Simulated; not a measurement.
**SbAsN2: what a guessed cell relaxes into**

Where does this trial cell of SbAsN2 go when cell and atoms are let free?

Program: an electronic-structure code. Level of theory: DFT PBE, scalar-relativistic, plane waves, PAW. These are calculated values, not measurements.

### 1 The structure to begin with

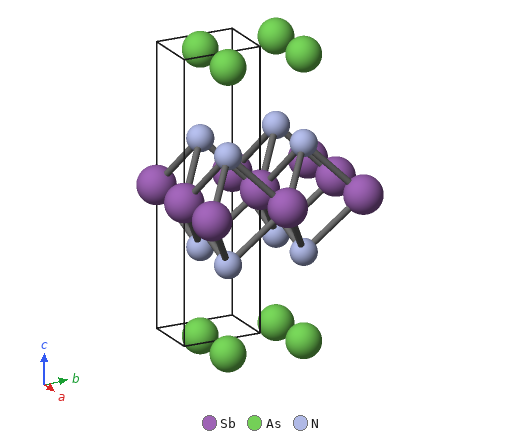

Start, viewed slightly off an axis; antimony purple, arsenic green, nitrogen light blue. 2×2×1 cells are drawn. Atoms on the faces are drawn again on the opposite ones.

Coordinates:

```cif
data_structure
_symmetry_space_group_name_H-M 'P-6m2'
_symmetry_Int_Tables_number 187
_cell_length_a 3.0758
_cell_length_b 3.0758
_cell_length_c 8.3602
_cell_angle_alpha 90.000
_cell_angle_beta 90.000
_cell_angle_gamma 120.000
_cell_volume 68.50
loop_
_atom_site_label
_atom_site_type_symbol
_atom_site_symmetry_multiplicity
_atom_site_Wyckoff_symbol
_atom_site_fract_x
_atom_site_fract_y
_atom_site_fract_z
_atom_site_occupancy
Sb1 Sb 1 b 0.00000 0.00000 0.50000 1
As1 As 1 e 0.66667 0.33333 0.00000 1
N1 N 2 i 0.66667 0.33333 0.31000 1
```

The cell is invented: species swapped into a database cell of TaPbSe2 (P-6m2, No. 187), with Sb on the Ta sites, As on the Pb sites and N on the Se sites. Lengths come from tabulated atomic sizes and are only a guess.

### 2 Probe: one point on a coarse mesh

Contents of input.yaml:

```yaml
crystal:
  lattice:
    - [3.07584509, 0.0, 0.0]
    - [-1.53792255, 2.66375999, 0.0]
    - [0.0, 0.0, 8.36021591]
  atoms:
    - { symbol: Sb, position: [0.0, 0.0, 0.5] }
    - { symbol: As, position: [0.66666667, 0.33333333, 0.0] }
    - { symbol: "N", position: [0.66666667, 0.33333333, 0.31] }
    - { symbol: "N", position: [0.66666667, 0.33333333, 0.69] }
basis:
  ecutwfc: 420
kpoints:
  mp_grid: { grid: [6, 6, 2] }
hamiltonian:
  xc: pbe
scf:
  occupations: { method: gaussian, width: 0.1 }
  lower_state_search: "off"
output:
  forces: true
  stress: true
  eigenvalues: true
```

Command:

```sh
$ dft run input.yaml --threads 1 --pin off --max-ram 2560MiB --backend cpu --events-out ev --progress --plain --runs-dir out
```

Log, cut to the lines that bear on the results:

```text
[...]
SCF converged after 9 iterations
Free energy (F): -12102.273475 eV
[...]
E sigma→0 (E₀):  -12102.262975 eV
Entropy (-TS):   -0.021000 eV (-5.250 meV/atom)
Fermi energy:    8.606180 eV
[...]
--- Forces (eV/Å), atoms counted from 1 ---
  atom   1  Sb    -0.00000000     0.00000000    -0.00000000
  atom   2  As    -0.00000000     0.00000000    -0.00000000
  atom   3  N     -0.00000000    -0.00000000     2.55120954
  atom   4  N      0.00000000    -0.00000000    -2.55120954
[...]
--- Stress (GPa, compression-positive) ---
        4.545584      -0.000000       0.000000
       -0.000000       4.545584      -0.000000
        0.000000      -0.000000     -41.850720
  P = ⅓ Tr σ = -10.9199 GPa (-109.199 kbar)
--- Band table (eV; the first three rows and the last of 14) ---
  k-point 0: bands = ["-27.7200", "-27.7039", "-27.7039", "-27.6998", "-27.6998", "-20.9760", "-20.9760", "-20.8408", "-20.7317", "-20.7317", "-7.4903", "-5.2595", "-3.8742", "0.5345", "4.3377", "8.4457", "8.4457", "8.8395", "8.8395", "9.2878", "9.4450", "13.3665", "13.3665", "13.8984"]
[...]
```

Run time: 2.5 s. Hardware: 1 thread of Intel Xeon at 2.70GHz, shared host; peak memory 0.34 GiB.

From the probe: pressure -10.9 GPa, largest force 2.55 eV/Å, gap on this mesh none (metal). A cheap, loose relaxation comes first.

(Continued in part 2 of 4.)
